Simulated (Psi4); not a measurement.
# BSiH$_{4}$O$_{2}$F: single-point calculation

System: BSiH$_{4}$O$_{2}$F.
Method: PBE0/cc-pVDZ, RKS (Psi4 1.11).

The geometry comes from this level: PBE0-D4/def2-TZVP.

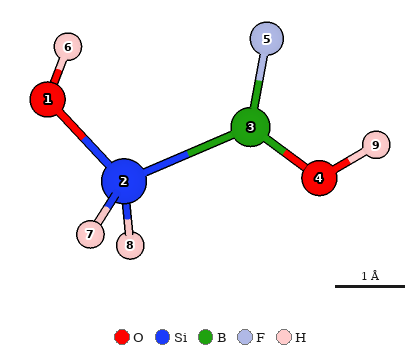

The structure as given in the input (ball-and-stick view, seen at a tilt; atoms are numbered from 1 in the order of the input).

Input file (run.py):
```python
import psi4

psi4.set_memory(1600000000)
psi4.set_num_threads(1)
psi4.core.set_output_file('bfh4o2si.out', False)

m = psi4.geometry("""
O      1.152500     0.650100     1.703000
Si     0.837600    -0.439800     0.500200
B     -0.701500     0.194000    -0.670900
O     -0.968000    -0.381600    -1.859000
F     -1.488500     1.196900    -0.250400
H      0.401000     1.098100     2.092900
H      2.093300    -0.579800    -0.278100
H      0.493300    -1.781600     1.056300
H     -1.731300    -0.002600    -2.311100
symmetry c1
""")

psi4.set_options({
    'basis': 'cc-pVDZ',
    'reference': 'rks',
    'scf_type': 'df',
    'guess': 'sap',
})

result = psi4.energy("PBE0", molecule=m)
print(f'PBE0 energy: {result:.10f} Eh')
for k, v in sorted(psi4.core.scalar_variables().items()):
    print(f'{k:45s} {v:18.10f}')
```

Run on 1 thread of AMD EPYC (Zen 3), 24 GiB of memory available, shared host.

Run as:
```bash
python run.py
```

Output:
```
=> Loading Basis Set <=

    Name: CC-PVDZ
    Role: ORBITAL
    Keyword: BASIS

         ---------------------------------------------------------
                                   SCF
                              RKS Reference
                        1 Threads,   1525 MiB Core
         ---------------------------------------------------------

  ==> Geometry <==

    Molecular point group: c1
    Full point group: C1

    Geometry (in Angstrom), charge = 0, multiplicity = 1:

       Center              X                  Y                   Z               Mass
    ------------   -----------------  -----------------  -----------------  -----------------
         O            1.241340135156     0.484263674348     1.703852172507    15.994914619570
         SI           0.926440135156    -0.605636325652     0.501052172507    27.976926534650
         B           -0.612659864844     0.028163674348    -0.670047827493    11.009305360000
         O           -0.879159864844    -0.547436325652    -1.858147827493    15.994914619570
         F           -1.399659864844     1.031063674348    -0.249547827493    18.998403162730
         H            0.489840135156     0.932263674348     2.093752172507     1.007825032230
         H            2.182140135156    -0.745636325652    -0.277247827493     1.007825032230
         H            0.582140135156    -1.947436325652     1.057152172507     1.007825032230
         H           -1.642459864844    -0.168436325652    -2.310247827493     1.007825032230

  Running in c1 symmetry.

  Rotational constants: A =      0.23143  B =      0.07968  C =      0.06091 [cm^-1]
  Rotational constants: A =   6938.05847  B =   2388.71020  C =   1826.06606 [MHz]
  Nuclear repulsion =  215.356529037151603

  Charge       = 0
  Multiplicity = 1
  Electrons    = 48
  Nalpha       = 24
  Nbeta        = 24

  ==> Algorithm <==

  SCF Algorithm Type is DF.
  DIIS enabled.
  MOM disabled.
  Fractional occupation disabled.
  Guess Type is SAP.
  Energy threshold   = 1.00e-06
  Density threshold  = 1.00e-06
  Integral threshold = 1.00e-12

  ==> Primary Basis <==

  Basis Set: CC-PVDZ
    Blend: CC-PVDZ
    Number of shells: 44
    Number of basis functions: 94
    Number of Cartesian functions: 99
    Spherical Harmonics?: true
    Max angular momentum: 2

  ==> DFT Potential <==

   => LibXC <=

    Version 7.1.2

   => Composite Functional: PBE0 <=

    PBE0 Hyb-GGA Exchange-Correlation Functional

    Deriv               =              1
    GGA                 =           TRUE
    Meta                =          FALSE

    Exchange Hybrid     =           TRUE
    MP2 Hybrid          =          FALSE

   => Exchange Functionals <=

    0.7500   Perdew, Burke & Ernzerhof

   => Exact (HF) Exchange <=

    0.2500               HF

   => Correlation Functionals <=

    1.0000   Perdew, Burke & Ernzerhof

   => LibXC Density Thresholds  <==

    XC_HYB_GGA_XC_PBEH:  1.00E-15

   => Molecular Quadrature <=

    Radial Scheme          =       TREUTLER
    Pruning Scheme         =           NONE
    Nuclear Scheme         =       TREUTLER

    Blocking Scheme        =         OCTREE
    BS radius alpha        =              1
    Pruning alpha          =              1
    Radial Points          =             75
    Spherical Points       =            302
    Total Points           =         194220
    Total Blocks           =           1497
    Max Points             =            256
    Max Functions          =             94
    Weights Tolerance      =       1.00E-15

   => Loading Basis Set <=

    Name: (CC-PVDZ AUX)
    Role: JKFIT
    Keyword: DF_BASIS_SCF

  ==> Integral Setup <==

  DFHelper Memory: AOs need 0.034 GiB; user supplied 0.714 GiB.
  SCF_SUBTYPE=INCORE selected. In-core MEM_DF algorithm will be used.
  Using in-core AOs.

  ==> MemDFJK: Density-Fitted J/K Matrices <==

    J tasked:                   Yes
    K tasked:                   Yes
    wK tasked:                   No
    Memory [MiB]:               731
    Algorithm:                 Core
    Schwarz Cutoff:           1E-12
    Mask sparsity (%):       3.4631
    Fitting Condition:        1E-10

   => Auxiliary Basis Set <=

  Basis Set: (CC-PVDZ AUX)
    Blend: CC-PVDZ-JKFIT
    Number of shells: 168
    Number of basis functions: 484
    Number of Cartesian functions: 554
    Spherical Harmonics?: true
    Max angular momentum: 3

  Cached 100.0% of DFT collocation blocks in 0.403 [GiB].

  Minimum eigenvalue in the overlap matrix is 5.1863668148E-03.
  Reciprocal condition number of the overlap matrix is 1.2332205231E-03.
    Using symmetric orthogonalization.

  ==> Pre-Iterations <==

  ==> SAP guess <==

   => Molecular Quadrature <=

    Radial Scheme          =       TREUTLER
    Pruning Scheme         =           NONE
    Nuclear Scheme         =       TREUTLER

    Blocking Scheme        =         OCTREE
    BS radius alpha        =              1
    Pruning alpha          =              1
    Radial Points          =             75
    Spherical Points       =            302
    Total Points           =         194220
    Total Blocks           =           1497
    Max Points             =            256
    Max Functions          =             94
    Weights Tolerance      =       1.00E-15

   -------------------------------------------------------
    Irrep   Nso     Nmo     Nalpha   Nbeta   Ndocc  Nsocc
   -------------------------------------------------------
     A         94      94      24      24      24       0
   -------------------------------------------------------
    Total      94      94      24      24      24       0
   -------------------------------------------------------

  ==> Iterations <==

                           Total Energy        Delta E     RMS |[F,P]|

   @DF-RKS iter   1:  -565.98492191701132   -5.65985e+02   1.38535e-02 ADIIS/DIIS
   @DF-RKS iter   2:  -565.62127057594751    3.63651e-01   1.77290e-02 ADIIS/DIIS
   @DF-RKS iter   3:  -566.73593980402200   -1.11467e+00   2.98647e-03 ADIIS/DIIS
   @DF-RKS iter   4:  -566.76847135362061   -3.25315e-02   7.67990e-04 ADIIS/DIIS
   @DF-RKS iter   5:  -566.77098458205603   -2.51323e-03   9.78935e-05 DIIS
   @DF-RKS iter   6:  -566.77102894355937   -4.43615e-05   2.82500e-05 DIIS
   @DF-RKS iter   7:  -566.77103127379087   -2.33023e-06   1.25041e-05 DIIS
   @DF-RKS iter   8:  -566.77103170316400   -4.29373e-07   2.22904e-06 DIIS
   @DF-RKS iter   9:  -566.77103172134082   -1.81768e-08   7.82817e-07 DIIS
  Energy and wave function converged.

  ==> Post-Iterations <==

   Electrons on quadrature grid:
      Ntotal   =   48.0000164095 ; deviation = 1.641e-05

    Orbital Energies [Eh]
    ---------------------

    Doubly Occupied:

       1A    -66.272227     2A    -24.791318     3A    -19.253057
       4A    -19.211368     5A     -6.860559     6A     -5.342157
       7A     -3.677662     8A     -3.675135     9A     -3.674642
      10A     -1.247476    11A     -1.076691    12A     -1.026250
      13A     -0.611367    14A     -0.571677    15A     -0.558269
      16A     -0.501236    17A     -0.478969    18A     -0.456339
      19A     -0.399748    20A     -0.387571    21A     -0.382345
      22A     -0.375677    23A     -0.317907    24A     -0.291849

    Virtual:

      25A     -0.007460    26A      0.021969    27A      0.064732
      28A      0.092890    29A      0.116553    30A      0.137793
      31A      0.157175    32A      0.178849    33A      0.225015
      34A      0.285455    35A      0.320793    36A      0.326393
      37A      0.368052    38A      0.382113    39A      0.397744
      40A      0.423718    41A      0.454235    42A      0.470158
      43A      0.519262    44A      0.549528    45A      0.618293
      46A      0.651083    47A      0.658930    48A      0.751117
      49A      0.779507    50A      0.812648    51A      0.846503
      52A      0.902554    53A      0.940058    54A      0.977545
      55A      0.991299    56A      1.041953    57A      1.055723
      58A      1.099472    59A      1.159645    60A      1.244133
      61A      1.274412    62A      1.303118    63A      1.331816
      64A      1.368580    65A      1.386425    66A      1.399268
      67A      1.457888    68A      1.508860    69A      1.532018
      70A      1.583957    71A      1.643328    72A      1.681087
      73A      1.879076    74A      1.901879    75A      1.943646
      76A      2.019665    77A      2.133408    78A      2.164161
      79A      2.269591    80A      2.721819    81A      2.804865
      82A      2.859981    83A      2.912849    84A      2.938282
      85A      2.970539    86A      3.085097    87A      3.217951
      88A      3.584918    89A      3.590922    90A      3.632811
      91A      3.662614    92A      3.742358    93A      3.897876
      94A      4.045758

    Final Occupation by Irrep:
              A
    DOCC [    24 ]
    NA   [    24 ]
    NB   [    24 ]

  @DF-RKS Final Energy:  -566.77103172134082

   => Energetics <=

    Nuclear Repulsion Energy =            215.3565290371516028
    One-Electron Energy =               -1212.3764318465009637
    Two-Electron Energy =                 471.0241230309424054
    DFT Exchange-Correlation Energy =     -40.7752519429338705
    Empirical Dispersion Energy =           0.0000000000000000
    VV10 Nonlocal Energy =                  0.0000000000000000
    Total Energy =                       -566.7710317213408189

Computation Completed

Properties will be evaluated at   0.000000,   0.000000,   0.000000 [a0]

Properties computed using the SCF density matrix

 Multipole Moments:

 ------------------------------------------------------------------------------------
     Multipole            Electronic (a.u.)      Nuclear  (a.u.)        Total (a.u.)
 ------------------------------------------------------------------------------------

 L = 1.  Multiply by 2.5417464519 to convert [e a0] to [Debye]
 Dipole X            :         -4.3012669            3.4374619           -0.8638051
 Dipole Y            :          3.0073068           -2.8216325            0.1856743
 Dipole Z            :         -1.7788902            1.4127673           -0.3661229
 Magnitude           :                                                    0.9563891

 ------------------------------------------------------------------------------------

	total time  =          7 seconds =       0.12 minutes
```

Standard output:
```
PBE0 energy: -566.7710317213 Eh
CURRENT ENERGY                                   -566.7710317213
CURRENT REFERENCE ENERGY                         -566.7710317213
DD SOLVATION ENERGY                                 0.0000000000
DFT FUNCTIONAL TOTAL ENERGY                      -566.7710317213
DFT TOTAL ENERGY                                 -566.7710317213
DFT VV10 ENERGY                                     0.0000000000
DFT XC ENERGY                                     -40.7752519429
GRID ELECTRONS ALPHA                               24.0000082048
GRID ELECTRONS BETA                                24.0000082048
GRID ELECTRONS TOTAL                               48.0000164095
NUCLEAR REPULSION ENERGY                          215.3565290372
ONE-ELECTRON ENERGY                             -1212.3764318465
PCM POLARIZATION ENERGY                             0.0000000000
PE ENERGY                                           0.0000000000
SCF ITERATION ENERGY                             -566.7710317213
SCF ITERATIONS                                      9.0000000000
SCF TOTAL ENERGY                                 -566.7710317213
TWO-ELECTRON ENERGY                               471.0241230309
XC GRID RADIAL POINTS                              75.0000000000
XC GRID SPHERICAL POINTS                          302.0000000000
XC GRID TOTAL POINTS                           194220.0000000000
```

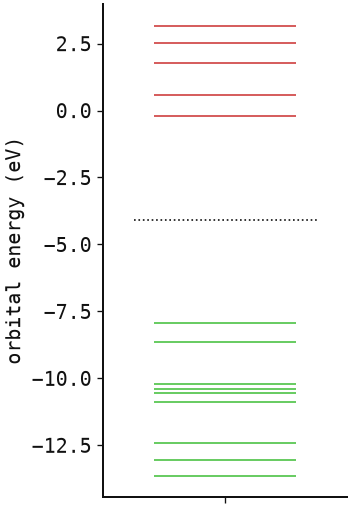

Orbital energies near the frontier; the dotted line parts filled from empty levels, and levels within 0.02 eV of each other stand side by side. Highest filled −7.94 eV, lowest empty −0.20 eV, 7.74 eV apart.

Summary:

```csv
quantity,value
outcome,converged
total energy,−566.771032 hartree
basis functions,94
HOMO,−7.94 eV
LUMO,−0.20 eV
dipole moment,2.43 D
wall time,8.1 s
peak memory,0.67 GiB
```
